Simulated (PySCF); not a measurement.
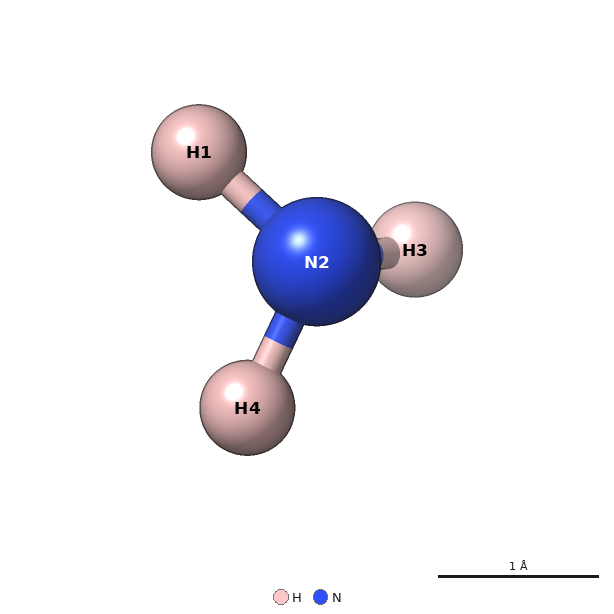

Orthographic view. Depth is shown by fading: the farther an atom, the more it takes the colour of the background. The geometry was computed by an optimisation with PBE0-D4/def2-TZVP. No frequency run is at hand to confirm it as a minimum.

Write a Z-matrix (Å, degrees) in the order of the atom numbers, with these reference atoms: 2 to 1; 3 to 2, 1; 4 to 2, 3, 1.

```
H  
N    1   1.013
H    2   1.013   1   107.1
H    2   1.013   3   107.1   1   114.5
```

Run time: the PBE0-D4/def2-TZVP relaxation behind this (4 atoms in its input) took 2.1 s of wall time on 4 threads of Arm Neoverse V2. The host was shared with other jobs.
